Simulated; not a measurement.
# I(V) of Os(0001) / 4.5 Å / 3 layers Re(0001) / 4.5 Å / Os(0001), part 2 of 2

Wanted: I(V), the biased transmission and the potential profile of Os(0001) / 4.5 Å / 3 layers Re(0001) / 4.5 Å / Os(0001).

unnamed code; plane-wave DFT, PBE, PAW files; density and current solved under bias between two reservoirs (Landauer), atoms on ideal sites; PAW set soft_1.

So far. Step 2 (With a voltage probe of 50 meV): The biased cycles converged, and the potential of a lead differs from one period to the next by at most 80 meV, more than the few hundredths of an eV wanted.

## 3. Coherent transport alone

The probe is taken away, which leaves coherent transport: elastic scattering and the film's resonances stay, the loss of phase and energy in the film goes, and states bound in the film are filled by rule, by the side they lie on.

Input file input.yaml:

```yaml
crystal:
  lattice:
    - [2.7341, 0.0, 0.0]
    - [-1.36705, 2.3678000565, 0.0]
    - [0.0, 0.0, 75.0623987427]
  atoms:
    - { symbol: Os, position: [0.3333333333, 0.6666666667, 0.0932557461] }
    - { symbol: Os, position: [0.6666666667, 0.3333333333, 0.1220298066] }
    - { symbol: Os, position: [0.3333333333, 0.6666666667, 0.150803867] }
    - { symbol: Os, position: [0.6666666667, 0.3333333333, 0.1795779275] }
    - { symbol: Os, position: [0.3333333333, 0.6666666667, 0.208351988] }
    - { symbol: Os, position: [0.6666666667, 0.3333333333, 0.2371260484] }
    - { symbol: Os, position: [0.3333333333, 0.6666666667, 0.2659001089] }
    - { symbol: Os, position: [0.6666666667, 0.3333333333, 0.2946741694] }
    - { symbol: Os, position: [0.3333333333, 0.6666666667, 0.3234482298] }
    - { symbol: Os, position: [0.6666666667, 0.3333333333, 0.3522222903] }
    - { symbol: Os, position: [0.3333333333, 0.6666666667, 0.3809963508] }
    - { symbol: Os, position: [0.6666666667, 0.3333333333, 0.4097704112] }
    - { symbol: Re, position: [0.3333333333, 0.6666666667, 0.4697205337] }
    - { symbol: Re, position: [0.6666666667, 0.3333333333, 0.5] }
    - { symbol: Re, position: [0.3333333333, 0.6666666667, 0.5302794663] }
    - { symbol: Os, position: [0.6666666667, 0.3333333333, 0.5902295888] }
    - { symbol: Os, position: [0.3333333333, 0.6666666667, 0.6190036492] }
    - { symbol: Os, position: [0.6666666667, 0.3333333333, 0.6477777097] }
    - { symbol: Os, position: [0.3333333333, 0.6666666667, 0.6765517702] }
    - { symbol: Os, position: [0.6666666667, 0.3333333333, 0.7053258306] }
    - { symbol: Os, position: [0.3333333333, 0.6666666667, 0.7340998911] }
    - { symbol: Os, position: [0.6666666667, 0.3333333333, 0.7628739516] }
    - { symbol: Os, position: [0.3333333333, 0.6666666667, 0.791648012] }
    - { symbol: Os, position: [0.6666666667, 0.3333333333, 0.8204220725] }
    - { symbol: Os, position: [0.3333333333, 0.6666666667, 0.849196133] }
    - { symbol: Os, position: [0.6666666667, 0.3333333333, 0.8779701934] }
    - { symbol: Os, position: [0.3333333333, 0.6666666667, 0.9067442539] }
kpoints:
  mp_grid: { grid: [8, 8, 1] }
hamiltonian:
  xc: pbe
  pseudopotentials: { kind: paw, paw: { folder: soft_1 } }
scf:
  occupations: { method: fermi_dirac, width: 0.1 }
  max_iter: 80
output:
  current_voltage:
    leads: [[5, 7], [20, 22]]
    bias: [0.5]
    kmesh: [16, 16]
    de: 0.036
    electrode_ends: [11, 15]
  write_potential: true
  write_density: true
  volumetric_format: npy
```

Started as:

```
$ dft run input.yaml --threads 4 --pin off --max-ram 15360MiB --backend cpu --events-out ev --progress --plain --runs-dir out
```

Numbers of over 12 decimals in the logs are rounded to 6 here.

The log of the run:

```text
[...]
Crystal: 27 atoms, lattice volume = 485.939 Å³
Basis set: ecut = 420 eV, 9545 PW (Γ)
Bands: 258, of which v1, the nominal top of the filled ones, is band 215 counted from 1 (214 counted from 0)
Symmetry: 12 space group operations
[...]
k-points: 10 of 64 (time reversal used)
[...]
SCF iter   1: F=—  HF=-305869.091733 eV  |F-HF|=—  |Δ(HF+E_count)|=         —  Δρ=5.59e-2  dr2=5.54e1  ethr=3.10e-3  ⟨swp⟩=7.0  Hψ=9962  notcnv=0  defer=12
[...]
SCF iter  12: F=-305863.352764 eV  HF=-305863.352764 eV  |F-HF|=3.70e-8  |Δ(HF+E_count)|=   3.13e-8  Δρ=1.90e-6  dr2=4.76e-8  ethr=2.33e-11  ⟨swp⟩=8.6  Hψ=9385  notcnv=0
SCF 1 converged in 12 iterations: F = -305863.352764 eV  dr2 = 4.76e-8
[...]
bias +0 V, iteration  1: dr2 2.33e-1 eV, mean Fermi level 19.0342 eV
bias +0 V, iteration  2: dr2 8.61e-3 eV, mean Fermi level 19.0356 eV
bias +0 V, iteration  3: dr2 1.00e-3 eV, mean Fermi level 19.0363 eV
bias +0 V, iteration  4: dr2 8.49e-5 eV, mean Fermi level 19.0367 eV
bias +0 V, iteration  5: dr2 5.12e-6 eV, mean Fermi level 19.0369 eV
bias +0 V, iteration  6: dr2 3.89e-7 eV, mean Fermi level 19.0370 eV
bias +0 V, iteration  7: dr2 9.51e-8 eV, mean Fermi level 19.0370 eV
bias +0.5 V, iteration  1: dr2 4.22e2 eV, mean Fermi level 19.0456 eV
bias +0.5 V, iteration  2: dr2 8.02e1 eV, mean Fermi level 19.0327 eV
bias +0.5 V, iteration  3: dr2 5.63e-1 eV, mean Fermi level 19.0312 eV
bias +0.5 V, iteration  4: dr2 6.45e-3 eV, mean Fermi level 19.0301 eV
bias +0.5 V, iteration  5: dr2 3.66e-4 eV, mean Fermi level 19.0301 eV
bias +0.5 V, iteration  6: dr2 2.94e-4 eV, mean Fermi level 19.0297 eV
bias +0.5 V, iteration  7: dr2 8.92e-6 eV, mean Fermi level 19.0298 eV
bias +0.5 V, iteration  8: dr2 8.60e-7 eV, mean Fermi level 19.0298 eV
bias +0.5 V, iteration  9: dr2 1.35e-7 eV, mean Fermi level 19.0298 eV
bias +0.5 V, iteration 10: dr2 2.05e-8 eV, mean Fermi level 19.0298 eV
transmission: 180 of 1800 steps passed
transmission: 360 of 1800 steps passed
[...]
transmission: 1800 of 1800 steps passed
[...]
SCF converged after 12 iterations
Free energy (F): -305863.352764 eV
[...]
Internal energy: -305862.711955 eV  (E = F + TS)
E sigma→0 (E₀):  -305863.032359 eV
Entropy (-TS):   -0.640809 eV (-23.734 meV/atom)
Fermi energy:    19.028145 eV
[...]
--- Band table (eV; the first three rows and the last of 10) ---
  k-point 0: bands = [... 211 lower, 17.6487, 17.6487, 17.9527, 17.9669, 17.9669, 17.9669, 17.9669, 17.9739, ... 39 higher]
  k-point 1: bands = [... 211 lower, 17.5125, 17.5454, 17.6632, 17.6662, 17.6854, 17.8223, 17.8307, 17.8307, ... 39 higher]
  k-point 2: bands = [... 211 lower, 18.2915, 18.3102, 18.3616, 18.3813, 18.3952, 18.5911, 18.5911, 18.6016, ... 39 higher]
  k-point 9: bands = [... 211 lower, 19.9874, 19.9876, 20.0136, 20.0138, 20.3900, 20.3900, 20.4391, 20.4391, ... 39 higher]
--- Current–voltage curve ---
[...]
electrodes : end at 30.76 and 44.30 Å
  density    : 286 bands, filled at a thermal energy of 1.000e-1 eV; current at 300 K
[...]
+0.5     2.6100e-6           4.3183e-6            2.5958e-6      2.0935e-10     +0.459           3.31e-3           68.7   10
  At 0 V the conductance is 5.6165e-6 S, 8.6757e13 S/m².
  At 0.5 V, more electrons lie in bound states, which couple to no lead and are filled by their side, than have moved since 0 V: before a thin film that holds them the field can be low. See output.current_voltage.electrode_ends.
```

Elapsed: 9.2 min, on 4 threads of Arm Neoverse V1, shared host; peak memory 3.3 GiB; 31 min of CPU time.

Numbers from this step:

```yaml
conductance_at_0_v: 8.68e13 S/m²
conductance_at_0_v_per_cell: 0.07249 G₀
current_at_0p5_v: 2.61e-6 A
voltage_drop_at_0p5_v: 0.4592 V
i_v_at_the_lowest_positive_bias_per_cell: 0.06737 G₀
```

Cell area 6.474 Å². The current through one cell, I by bias:

| bias (V) | current through one cell, I (μA) |
| --- | --- |
| 0.000 | 0 |
| 0.500 | 2.61 |

Curves for up to five of the biases; the window between the two Fermi levels is ±V/2. The transmission per spin, zone mean by energy, zero at the mean Fermi level; read off at these points:

| energy (eV) | 0 V | 0.5 V |
| --- | --- | --- |
| -0.540 | - | 0.0630 |
| -0.468 | - | 0.0432 |
| -0.396 | - | 0.0651 |
| -0.360 | - | 0.0528 |
| -0.288 | 0.0716 | 0.0649 |
| -0.216 | 0.0709 | 0.0560 |
| -0.180 | 0.101 | 0.0603 |
| -0.144 | 0.0849 | 0.0596 |
| -0.108 | 0.0710 | 0.0716 |
| -0.072 | 0.0999 | 0.0711 |
| -0.036 | 0.0933 | 0.0619 |
| 0.000 | 0.0679 | 0.0998 |
| 0.036 | 0.0606 | 0.108 |
| 0.108 | 0.0465 | 0.0556 |
| 0.144 | 0.0484 | 0.0576 |
| 0.216 | 0.0446 | 0.0836 |
| 0.288 | 0.0710 | 0.0511 |
| 0.360 | - | 0.0523 |
| 0.396 | - | 0.0636 |
| 0.468 | - | 0.0573 |
| 0.540 | - | 0.0566 |

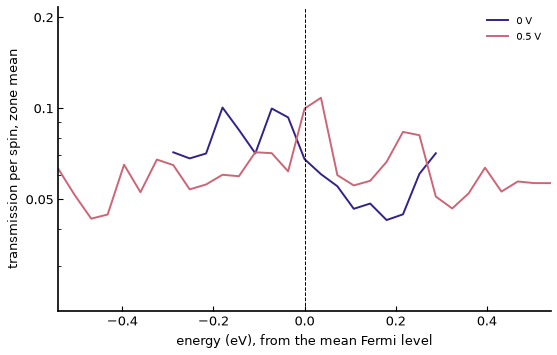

Transmission per spin, zone mean against energy.

Table of open channels of the leads at 0 V, zone mean by energy, zero at the Fermi level:

| energy (eV) | channels left | channels right |
| --- | --- | --- |
| -0.288 | 1.31 | 1.31 |
| -0.252 | 1.34 | 1.34 |
| -0.216 | 1.34 | 1.34 |
| -0.180 | 1.24 | 1.24 |
| -0.144 | 1.24 | 1.24 |
| -0.108 | 1.24 | 1.24 |
| -0.072 | 1.20 | 1.20 |
| -0.036 | 1.20 | 1.20 |
| 0.000 | 1.20 | 1.20 |
| 0.036 | 1.19 | 1.19 |
| 0.072 | 1.21 | 1.21 |
| 0.108 | 1.21 | 1.21 |
| 0.144 | 1.17 | 1.17 |
| 0.180 | 1.17 | 1.17 |
| 0.216 | 1.14 | 1.14 |
| 0.252 | 1.12 | 1.12 |
| 0.288 | 1.14 | 1.14 |

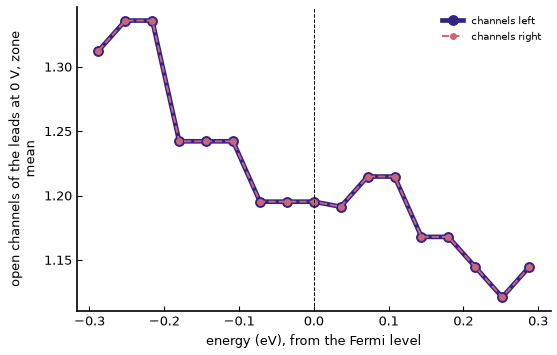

Open channels of the leads at 0 V, zone mean against energy.

Hartree potential energy less that at 0 V, planar mean, 0.5 V against z:

| z (Å) | Hartree potential energy less that at 0 V, planar mean, 0.5 V (eV) |
| --- | --- |
| 0 | -0.00874 |
| 5 | 0.225 |
| 10 | 0.243 |
| 15 | 0.235 |
| 20 | 0.224 |
| 25 | 0.217 |
| 30 | 0.218 |
| 35 | 0.0819 |
| 40 | 0.0527 |
| 45 | -0.240 |
| 50 | -0.240 |
| 55 | -0.242 |
| 60 | -0.249 |
| 65 | -0.257 |
| 70 | -0.240 |

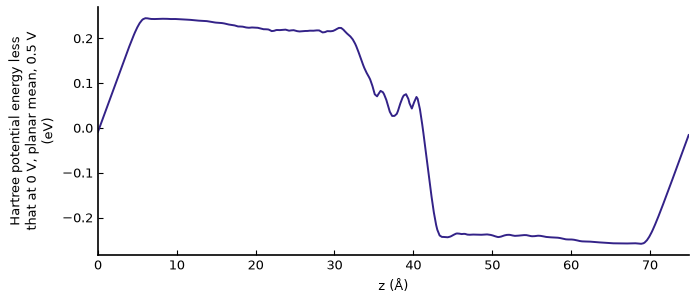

Hartree potential energy less that at 0 V, planar mean, 0.5 V, plotted against z.

The conductance at 0 V is 8.7e13 S/m², 5.1 % under the 9.1e13 S/m² of the last finished run.

## 4. Outcome

- conductance at 0 V, with the probe: 9.1e13 S/m²
- current density at 0.5 V, with the probe: 4.64e13 A/m²
- voltage drop at 0.5 V, with the probe: 0.453 V

**Reading.** With the voltage probe the junction passes 4.6e13 A/m² at 0.5 V and has a conductance of 9.1e13 S/m² at 0 V. With 0.076 G0 per surface cell the junction lies between tunnelling and contact. 90.5 % of the bias falls between the cuts in the two leads at 0.5 V, the rest at the reservoirs. The leads' potential fails to repeat by up to 80 meV, more than the few hundredths of an eV wanted. On every other k-point the current with the probe differs by up to 40 % (at 0.5 V), so the mesh isn't converged. On every other k-point the current without the probe differs by up to 65 % (at 0.5 V), so these currents give the order of magnitude alone. With the voltage probe the current at 0.5 V is 1.15 times that of coherent transport alone, a difference no larger than the currents' own change on the half mesh. Spin-orbit coupling is left out, which matters for Os and Re. Re(0001) is compressed by 0.97 % in plane to fit Os(0001), at its own atomic volume.

[Logs are printed without paths, hosts, clocks, repeated set-up lines and the standing remarks that a program may print on its own settings, such as how far it seeks lower states.]

[Hosts, paths, dates, database ids (printed as entryN), source tags and the programs' standing remarks are cut or masked in the printed files.]
